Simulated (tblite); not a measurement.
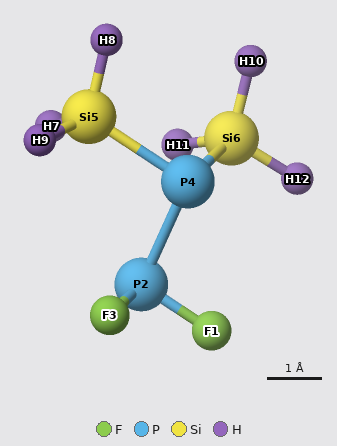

The structure as given in the input (ball-and-stick view, seen at a tilt; atoms are numbered from 1 in the order of the input). Bond lengths as drawn: F–P 1.56 to 1.58 Å, H–Si 1.48 to 1.49 Å, P–P 2.26 Å and P–Si 2.20 Å.

## Geometry relaxation, with input and output: Si2P2H6F2

System: Si2P2H6F2 ((SiH3)2PPF2), SMILES FP(F)P([SiH3])[SiH3].
Method: GFN2-xTB geometry optimisation, gas phase (tblite 0.8.0).

**The input**
```
{"job": {"kind": "relax", "xc": "GFN2-xTB", "basis": "xTB"}, "charge": 0, "multiplicity": 1}
F     -0.853900     2.976000    -0.398600
P      0.127000     1.891800    -0.952800
F      1.441500     2.707000    -0.609500
P      0.143100     0.542500     0.861500
Si     1.534900    -0.976900     0.094100
Si    -1.681200    -0.600300     0.385300
H      1.175600    -1.345200    -1.307500
H      1.493700    -2.178400     0.950800
H      2.920700    -0.435200     0.095800
H     -1.752500    -1.805900     1.254400
H     -1.674300    -1.017400    -1.038500
H     -2.873400     0.241200     0.638900
```

The first line tells a small driver script what to run in tblite; the rest is the geometry in Å.

Machine: 1 CPU thread, shared host.

Run as:
```bash
OMP_NUM_THREADS=1 python <driver script> task.json out
```

**The program's output**
```
step      E/eV     max force
  0    -574.79978    2.043
  1    -574.90698    0.765
  2    -574.93659    0.429
  3    -574.94341    0.273
  4    -574.95068    0.311
  5    -574.95974    0.401
  6    -574.97088    0.427
  7    -574.97964    0.393
  8    -574.98383    0.208
  9    -574.98612    0.147
 10    -574.98836    0.183
 11    -574.99125    0.207
 12    -574.99426    0.196
 13    -574.99635    0.159
 14    -574.99761    0.141
 15    -574.99876    0.132
 16    -575.00012    0.133
 17    -575.00166    0.135
 18    -575.00322    0.116
 19    -575.00468    0.113
 20    -575.00628    0.116
 21    -575.00821    0.114
 22    -575.01033    0.133
 23    -575.01246    0.120
 24    -575.01457    0.128
 25    -575.01661    0.113
 26    -575.01835    0.099
 27    -575.01948    0.095
 28    -575.02010    0.074
 29    -575.02060    0.053
 30    -575.02110    0.053
 31    -575.02141    0.037
 32    -575.02151    0.021
 33    -575.02153    0.010
 34    -575.02154    0.010
 35    -575.02156    0.016
 36    -575.02159    0.019
 37    -575.02164    0.022
 38    -575.02167    0.016
 39    -575.02168    0.011
 40    -575.02169    0.010
```

**Trajectory as extended XYZ (Å, eV, eV/Å), 18 of the 41 frames kept, from step=0 to step=40**
```
12
Properties=species:S:1:pos:R:3:forces:R:3 step=0 energy=-574.79978
F    -0.8539    2.9760   -0.3986   -0.8330   0.9710   0.5140
P     0.1270    1.8918   -0.9528    0.1840  -2.0290  -0.1470
F     1.4415    2.7070   -0.6095    0.6450   0.4450   0.1900
P     0.1431    0.5425    0.8615    0.0320   0.9210   0.0470
Si    1.5349   -0.9769    0.0941    0.9470  -0.5120  -0.6680
Si   -1.6812   -0.6003    0.3853   -0.9710  -0.4080  -0.2080
H     1.1756   -1.3452   -1.3075    0.1250   0.0600   0.3810
H     1.4937   -2.1784    0.9508   -0.1140   0.2910  -0.1060
H     2.9207   -0.4352    0.0958   -0.4280  -0.0790   0.0200
H    -1.7525   -1.8059    1.2544    0.1510   0.4030  -0.2360
H    -1.6743   -1.0174   -1.0385   -0.0440   0.0580   0.2650
H    -2.8734    0.2412    0.6389    0.3060  -0.1210  -0.0550
12
Properties=species:S:1:pos:R:3:forces:R:3 step=2 energy=-574.93659
F    -0.8711    2.9939   -0.3893    0.0170  -0.1570  -0.0760
P     0.1304    1.8455   -0.9460   -0.0080  -0.1060   0.4160
F     1.4549    2.7147   -0.6066   -0.0340  -0.1280  -0.0560
P     0.1441    0.5663    0.8612    0.0050   0.0040  -0.0150
Si    1.5609   -0.9899    0.0756    0.1240  -0.0020  -0.1090
Si   -1.7081   -0.6104    0.3791   -0.1360   0.0350  -0.0790
H     1.1797   -1.3442   -1.2971    0.0620  -0.0450   0.0130
H     1.4897   -2.1688    0.9473   -0.0860   0.1620  -0.0470
H     2.9098   -0.4367    0.0962    0.0450   0.0590  -0.0060
H    -1.7473   -1.7935    1.2473    0.1070   0.1430  -0.0630
H    -1.6762   -1.0162   -1.0311   -0.0670  -0.0240   0.0230
H    -2.8655    0.2386    0.6374   -0.0300   0.0580  -0.0030
12
Properties=species:S:1:pos:R:3:forces:R:3 step=5 energy=-574.95974
F    -0.8748    2.9800   -0.3936   -0.0260  -0.0700   0.0560
P     0.1297    1.8201   -0.9056   -0.0150  -0.0600  -0.2210
F     1.4554    2.7007   -0.6105    0.0030  -0.0860   0.0490
P     0.1447    0.5621    0.8674   -0.0040  -0.2960   0.2700
Si    1.5770   -0.9871    0.0612   -0.0820   0.1840   0.0410
Si   -1.7245   -0.6033    0.3688    0.1250   0.1630   0.0010
H     1.1882   -1.3510   -1.2979    0.0390  -0.0550  -0.1310
H     1.4777   -2.1476    0.9423   -0.0530   0.0400   0.0290
H     2.9173   -0.4277    0.0953    0.1300   0.0840  -0.0170
H    -1.7323   -1.7749    1.2399    0.0640   0.0210   0.0270
H    -1.6861   -1.0198   -1.0305   -0.0720  -0.0320  -0.1060
H    -2.8710    0.2479    0.6371   -0.1080   0.1070   0.0030
12
Properties=species:S:1:pos:R:3:forces:R:3 step=7 energy=-574.97964
F    -0.8795    2.9555   -0.3949   -0.0460  -0.0140   0.1340
P     0.1277    1.7888   -0.8746    0.0030  -0.1380  -0.3680
F     1.4544    2.6759   -0.6115    0.0090  -0.0610   0.1070
P     0.1451    0.5341    0.8954    0.0080  -0.0200   0.1970
Si    1.5885   -0.9694    0.0481   -0.0040   0.0500   0.0080
Si   -1.7331   -0.5822    0.3571    0.0300   0.0280   0.0310
H     1.2016   -1.3630   -1.3091    0.0670   0.0250  -0.0470
H     1.4597   -2.1197    0.9386    0.0140  -0.0040   0.0270
H     2.9364   -0.4104    0.0927   -0.0150   0.0380  -0.0300
H    -1.7100   -1.7515    1.2334   -0.0090   0.0140   0.0200
H    -1.7036   -1.0263   -1.0380   -0.0640   0.0400  -0.0480
H    -2.8859    0.2675    0.6368    0.0060   0.0440  -0.0310
12
Properties=species:S:1:pos:R:3:forces:R:3 step=9 energy=-574.98612
F    -0.8815    2.9449   -0.3900    0.0200  -0.1100   0.0450
P     0.1269    1.7753   -0.8797   -0.0120  -0.0460  -0.0200
F     1.4532    2.6641   -0.6071   -0.0310  -0.0960   0.0490
P     0.1456    0.5261    0.9109    0.0060   0.1310  -0.0670
Si    1.5912   -0.9622    0.0451    0.0090  -0.0310   0.0090
Si   -1.7341   -0.5749    0.3551   -0.0170  -0.0270   0.0140
H     1.2093   -1.3649   -1.3145    0.0740   0.0560   0.0090
H     1.4555   -2.1115    0.9386    0.0420  -0.0010   0.0020
H     2.9412   -0.4032    0.0903   -0.0530   0.0260  -0.0300
H    -1.7042   -1.7440    1.2326   -0.0380   0.0080   0.0110
H    -1.7122   -1.0257   -1.0421   -0.0520   0.0720   0.0170
H    -2.8897    0.2755    0.6349    0.0510   0.0170  -0.0390
12
Properties=species:S:1:pos:R:3:forces:R:3 step=12 energy=-574.99426
F    -0.8818    2.9138   -0.3763   -0.0180  -0.0690  -0.0600
P     0.1237    1.7512   -0.8902   -0.0110   0.0380   0.1920
F     1.4480    2.6335   -0.5937    0.0240  -0.0470  -0.0530
P     0.1467    0.5349    0.9161   -0.0190  -0.0780  -0.1700
Si    1.5937   -0.9568    0.0448   -0.0390   0.0180   0.0390
Si   -1.7355   -0.5692    0.3559    0.0350   0.0180   0.0100
H     1.2315   -1.3568   -1.3203    0.0370   0.0460   0.0080
H     1.4589   -2.1035    0.9397    0.0490  -0.0250   0.0040
H     2.9383   -0.3895    0.0821   -0.0060   0.0350  -0.0080
H    -1.7051   -1.7351    1.2346   -0.0500  -0.0220   0.0200
H    -1.7315   -1.0117   -1.0445   -0.0210   0.0560   0.0260
H    -2.8858    0.2886    0.6260    0.0180   0.0300  -0.0100
12
Properties=species:S:1:pos:R:3:forces:R:3 step=14 energy=-574.99761
F    -0.8845    2.8951   -0.3728   -0.0710   0.0360  -0.0260
P     0.1218    1.7386   -0.8840    0.0080  -0.0020  -0.0140
F     1.4478    2.6157   -0.5904    0.0600   0.0120  -0.0430
P     0.1461    0.5329    0.9118   -0.0140  -0.1380   0.0260
Si    1.5945   -0.9528    0.0455    0.0140  -0.0040   0.0080
Si   -1.7358   -0.5649    0.3561   -0.0110  -0.0050   0.0140
H     1.2449   -1.3509   -1.3229    0.0160   0.0350   0.0010
H     1.4625   -2.0995    0.9402    0.0490  -0.0290   0.0060
H     2.9372   -0.3800    0.0776   -0.0060   0.0350   0.0080
H    -1.7072   -1.7305    1.2361   -0.0520  -0.0130   0.0110
H    -1.7428   -1.0022   -1.0444   -0.0060   0.0370   0.0030
H    -2.8835    0.2977    0.6212    0.0130   0.0350   0.0070
12
Properties=species:S:1:pos:R:3:forces:R:3 step=16 energy=-575.00012
F    -0.8912    2.8867   -0.3739   -0.0260   0.0400  -0.0030
P     0.1213    1.7330   -0.8798    0.0090  -0.0200  -0.0980
F     1.4522    2.6063   -0.5926    0.0110   0.0190  -0.0140
P     0.1446    0.5214    0.9093    0.0070  -0.0150   0.1320
Si    1.5959   -0.9518    0.0472    0.0790  -0.0620  -0.0250
Si   -1.7369   -0.5635    0.3577   -0.0840  -0.0440   0.0050
H     1.2540   -1.3438   -1.3239    0.0040   0.0180  -0.0120
H     1.4696   -2.1005    0.9409    0.0490  -0.0210  -0.0040
H     2.9356   -0.3716    0.0758   -0.0040   0.0360   0.0210
H    -1.7140   -1.7297    1.2381   -0.0530  -0.0030  -0.0010
H    -1.7495   -0.9929   -1.0438   -0.0020   0.0150  -0.0200
H    -2.8804    0.3056    0.6189    0.0120   0.0360   0.0190
12
Properties=species:S:1:pos:R:3:forces:R:3 step=19 energy=-575.00468
F    -0.9048    2.8679   -0.3762    0.1060  -0.0260  -0.0300
P     0.1201    1.7170   -0.8806   -0.0160  -0.0310   0.0580
F     1.4591    2.5848   -0.5978   -0.0950   0.0110  -0.0040
P     0.1427    0.5000    0.9174    0.0130   0.0840  -0.0110
Si    1.6084   -0.9569    0.0485    0.0220  -0.0010  -0.0040
Si   -1.7497   -0.5653    0.3619   -0.0240   0.0110  -0.0100
H     1.2759   -1.3256   -1.3293   -0.0170  -0.0260  -0.0320
H     1.4936   -2.1061    0.9418    0.0580  -0.0380  -0.0200
H     2.9324   -0.3469    0.0744    0.0480   0.0330   0.0390
H    -1.7377   -1.7291    1.2432   -0.0690  -0.0290  -0.0050
H    -1.7662   -0.9699   -1.0458    0.0020  -0.0270  -0.0280
H    -2.8725    0.3295    0.6166   -0.0280   0.0390   0.0460
12
Properties=species:S:1:pos:R:3:forces:R:3 step=21 energy=-575.00821
F    -0.9060    2.8530   -0.3805    0.0870  -0.0090  -0.0220
P     0.1180    1.6998   -0.8784   -0.0130  -0.0650   0.0750
F     1.4557    2.5705   -0.6023   -0.0770   0.0200  -0.0020
P     0.1426    0.4905    0.9264   -0.0090  -0.0320  -0.1090
Si    1.6219   -0.9615    0.0480   -0.0520   0.0970   0.0200
Si   -1.7636   -0.5660    0.3640    0.0730   0.0800  -0.0010
H     1.2909   -1.3146   -1.3365   -0.0080  -0.0330   0.0150
H     1.5178   -2.1139    0.9402    0.0610  -0.0230  -0.0450
H     2.9348   -0.3245    0.0777    0.0330   0.0000   0.0390
H    -1.7628   -1.7308    1.2459   -0.0730  -0.0080  -0.0320
H    -1.7787   -0.9554   -1.0504    0.0000  -0.0320   0.0210
H    -2.8693    0.3520    0.6198   -0.0210   0.0050   0.0430
12
Properties=species:S:1:pos:R:3:forces:R:3 step=24 energy=-575.01457
F    -0.8963    2.8322   -0.3912   -0.0440   0.0140   0.0240
P     0.1136    1.6646   -0.8691    0.0100  -0.0020  -0.1020
F     1.4395    2.5537   -0.6108    0.0290  -0.0090   0.0090
P     0.1416    0.4699    0.9327   -0.0110  -0.0820   0.0340
Si    1.6401   -0.9582    0.0483   -0.0010   0.0360  -0.0030
Si   -1.7797   -0.5577    0.3669    0.0140   0.0270   0.0070
H     1.3119   -1.3030   -1.3440    0.0190  -0.0140   0.0910
H     1.5668   -2.1283    0.9283    0.0450   0.0650  -0.0940
H     2.9428   -0.2898    0.0907   -0.0460  -0.0480   0.0220
H    -1.8154   -1.7330    1.2429   -0.0460   0.0800  -0.0880
H    -1.7971   -0.9387   -1.0538   -0.0080  -0.0110   0.0860
H    -2.8666    0.3875    0.6331    0.0390  -0.0550   0.0130
12
Properties=species:S:1:pos:R:3:forces:R:3 step=26 energy=-575.01835
F    -0.8940    2.8164   -0.3957   -0.0630  -0.0270   0.0140
P     0.1111    1.6419   -0.8692    0.0030   0.0670  -0.0580
F     1.4318    2.5391   -0.6149    0.0570  -0.0400   0.0020
P     0.1398    0.4498    0.9361    0.0100   0.0610   0.0770
Si    1.6498   -0.9516    0.0492    0.0510  -0.0400  -0.0180
Si   -1.7870   -0.5490    0.3696   -0.0590  -0.0250  -0.0050
H     1.3288   -1.2957   -1.3418    0.0080  -0.0180   0.0350
H     1.6017   -2.1319    0.9137    0.0260   0.0430  -0.0570
H     2.9439   -0.2707    0.0997   -0.0210  -0.0230   0.0170
H    -1.8524   -1.7278    1.2346   -0.0260   0.0450  -0.0490
H    -1.8109   -0.9274   -1.0488   -0.0070  -0.0160   0.0300
H    -2.8614    0.4063    0.6415    0.0210  -0.0260   0.0120
12
Properties=species:S:1:pos:R:3:forces:R:3 step=28 energy=-575.02010
F    -0.8979    2.8019   -0.3975   -0.0460  -0.0250   0.0020
P     0.1095    1.6289   -0.8715    0.0000   0.0380   0.0290
F     1.4314    2.5245   -0.6175    0.0470  -0.0290  -0.0040
P     0.1391    0.4397    0.9416    0.0090   0.0730  -0.0070
Si    1.6594   -0.9499    0.0494    0.0050   0.0110  -0.0010
Si   -1.7955   -0.5451    0.3716   -0.0050   0.0110  -0.0060
H     1.3427   -1.2896   -1.3403   -0.0060  -0.0290  -0.0220
H     1.6270   -2.1334    0.9030    0.0160  -0.0170  -0.0060
H     2.9434   -0.2567    0.1052    0.0300   0.0020   0.0150
H    -1.8790   -1.7232    1.2288   -0.0210  -0.0170   0.0010
H    -1.8224   -0.9180   -1.0452   -0.0060  -0.0280  -0.0210
H    -2.8564    0.4201    0.6464   -0.0220   0.0100   0.0200
12
Properties=species:S:1:pos:R:3:forces:R:3 step=31 energy=-575.02141
F    -0.9054    2.7936   -0.3984   -0.0130   0.0130   0.0080
P     0.1089    1.6263   -0.8710    0.0040  -0.0170   0.0010
F     1.4365    2.5152   -0.6196    0.0100   0.0060   0.0040
P     0.1396    0.4425    0.9443   -0.0050  -0.0190  -0.0310
Si    1.6653   -0.9467    0.0489   -0.0210   0.0260   0.0040
Si   -1.8005   -0.5408    0.3719    0.0270   0.0160   0.0010
H     1.3482   -1.2916   -1.3405    0.0010  -0.0080  -0.0060
H     1.6444   -2.1362    0.8941    0.0010  -0.0120   0.0100
H     2.9474   -0.2501    0.1120    0.0230   0.0030   0.0020
H    -1.8980   -1.7221    1.2235   -0.0030  -0.0100   0.0080
H    -1.8284   -0.9185   -1.0446   -0.0050  -0.0080  -0.0070
H    -2.8569    0.4277    0.6534   -0.0200   0.0100   0.0060
12
Properties=species:S:1:pos:R:3:forces:R:3 step=33 energy=-575.02153
F    -0.9060    2.7953   -0.3978    0.0010   0.0030   0.0040
P     0.1092    1.6280   -0.8709    0.0010   0.0020  -0.0080
F     1.4375    2.5166   -0.6192   -0.0010   0.0030   0.0050
P     0.1397    0.4437    0.9430   -0.0020  -0.0060  -0.0080
Si    1.6638   -0.9454    0.0488    0.0060  -0.0020  -0.0020
Si   -1.7989   -0.5401    0.3715   -0.0060  -0.0010   0.0000
H     1.3465   -1.2937   -1.3403    0.0040  -0.0010   0.0020
H     1.6425   -2.1359    0.8942    0.0000   0.0030   0.0030
H     2.9488   -0.2520    0.1123    0.0050  -0.0010   0.0000
H    -1.8961   -1.7223    1.2233    0.0010   0.0020   0.0020
H    -1.8274   -0.9209   -1.0447   -0.0050  -0.0010   0.0020
H    -2.8584    0.4261    0.6539   -0.0040   0.0010   0.0010
12
Properties=species:S:1:pos:R:3:forces:R:3 step=35 energy=-575.02156
F    -0.9059    2.7958   -0.3973    0.0050  -0.0050   0.0000
P     0.1093    1.6285   -0.8716   -0.0020   0.0120   0.0010
F     1.4375    2.5171   -0.6186   -0.0030  -0.0010   0.0030
P     0.1394    0.4430    0.9418    0.0010   0.0060  -0.0040
Si    1.6639   -0.9454    0.0487    0.0130  -0.0080  -0.0010
Si   -1.7989   -0.5401    0.3714   -0.0150  -0.0040  -0.0010
H     1.3467   -1.2941   -1.3402    0.0040  -0.0020  -0.0010
H     1.6418   -2.1356    0.8948    0.0010   0.0040   0.0000
H     2.9494   -0.2525    0.1121    0.0010  -0.0030   0.0000
H    -1.8953   -1.7221    1.2237    0.0000   0.0030   0.0010
H    -1.8278   -0.9213   -1.0446   -0.0050  -0.0020   0.0010
H    -2.8590    0.4258    0.6538    0.0000  -0.0020   0.0000
12
Properties=species:S:1:pos:R:3:forces:R:3 step=38 energy=-575.02167
F    -0.9061    2.7953   -0.3951    0.0040  -0.0030  -0.0040
P     0.1093    1.6301   -0.8743   -0.0020   0.0100   0.0120
F     1.4378    2.5168   -0.6161   -0.0020   0.0010  -0.0020
P     0.1385    0.4402    0.9364    0.0030   0.0090   0.0040
Si    1.6683   -0.9458    0.0479    0.0020  -0.0040   0.0000
Si   -1.8032   -0.5399    0.3713   -0.0030  -0.0020  -0.0020
H     1.3504   -1.2954   -1.3404    0.0080  -0.0040  -0.0050
H     1.6444   -2.1346    0.8957    0.0030   0.0020   0.0010
H     2.9535   -0.2521    0.1127   -0.0060  -0.0030   0.0000
H    -1.8976   -1.7209    1.2250   -0.0030   0.0020   0.0020
H    -1.8324   -0.9221   -1.0443   -0.0100  -0.0030  -0.0030
H    -2.8616    0.4277    0.6552    0.0040  -0.0040  -0.0010
12
Properties=species:S:1:pos:R:3:forces:R:3 step=40 energy=-575.02169
F    -0.9062    2.7949   -0.3950   -0.0020   0.0080   0.0010
P     0.1092    1.6304   -0.8742    0.0020  -0.0040   0.0000
F     1.4378    2.5165   -0.6159    0.0010   0.0060   0.0000
P     0.1385    0.4400    0.9357    0.0000  -0.0040   0.0040
Si    1.6695   -0.9460    0.0477   -0.0080   0.0020  -0.0010
Si   -1.8045   -0.5399    0.3712    0.0090   0.0000  -0.0020
H     1.3519   -1.2959   -1.3408    0.0090  -0.0040  -0.0030
H     1.6460   -2.1345    0.8956    0.0030   0.0000   0.0030
H     2.9541   -0.2517    0.1131   -0.0030  -0.0010  -0.0010
H    -1.8992   -1.7206    1.2252   -0.0020   0.0010   0.0020
H    -1.8342   -0.9223   -1.0444   -0.0100  -0.0020  -0.0010
H    -2.8619    0.4283    0.6556    0.0010  -0.0020  -0.0010
```

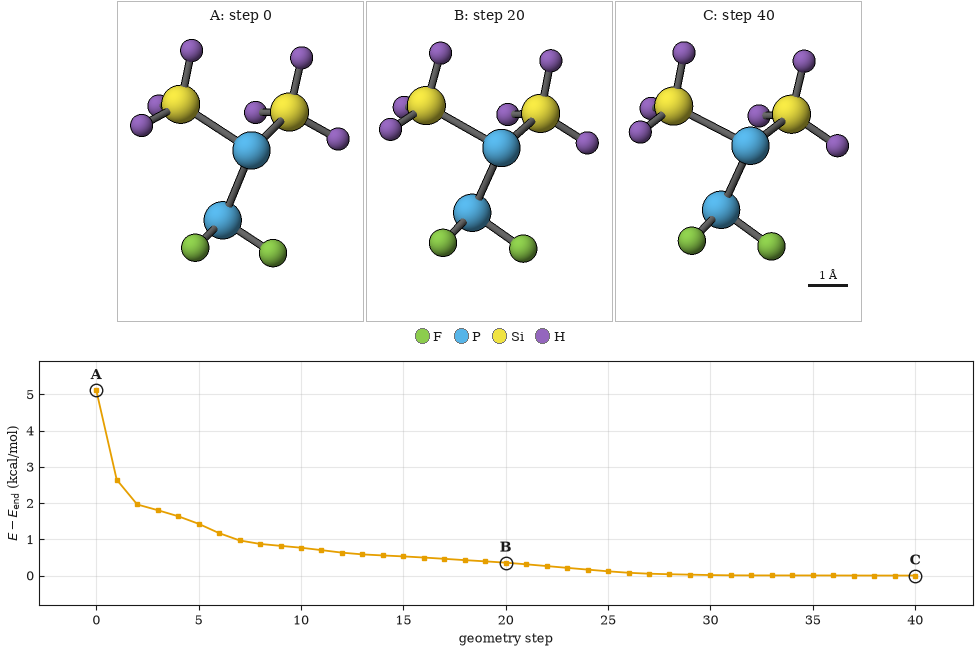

Frames of the relaxation (ball-and-stick view, seen at a tilt) above the curves, on which the letters mark them (steps are counted from 0).

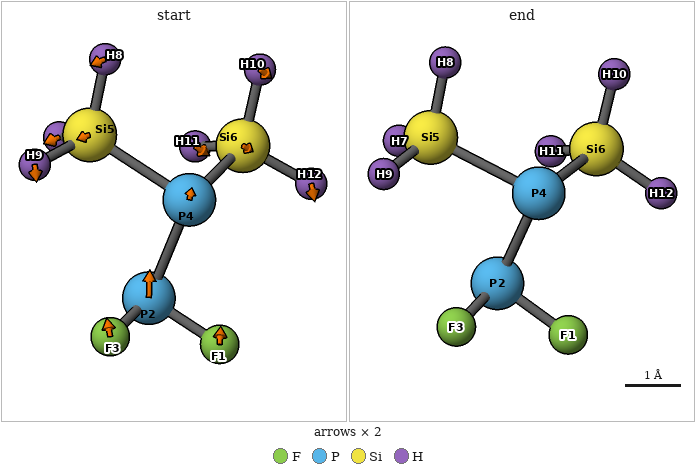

Before (left) and after (right) the relaxation, at one scale (ball-and-stick view, seen at a tilt). The orange arrows give the displacements, magnified 2 times. Over 40 geometry steps the energy falls by 5.12 kcal/mol. The largest force component goes from 2 to 0.01 eV/Å. P2 moves most after the best rigid fit: 0.27 Å. Largest moves by element: P 0.27 Å, F 0.19 Å, H 0.19 Å, Si 0.15 Å. Among the contacts that change: P2–P4 2.261 → 2.166 Å, F1–P2 1.564 → 1.618 Å, P4–Si5 2.199 → 2.248 Å, P2–F3 1.584 → 1.618 Å. Among the angles that change: Si5–P4–Si6 95.2° → 102.7°, P2–P4–Si5 97.9° → 91.0°, P2–P4–Si6 97.5° → 91.0°. (Atoms are counted from 1 in the order of the input.)

**Summary**

```csv
quantity,value
outcome,converged
total energy,−575.0217 eV
peak memory,0.18 GiB
```
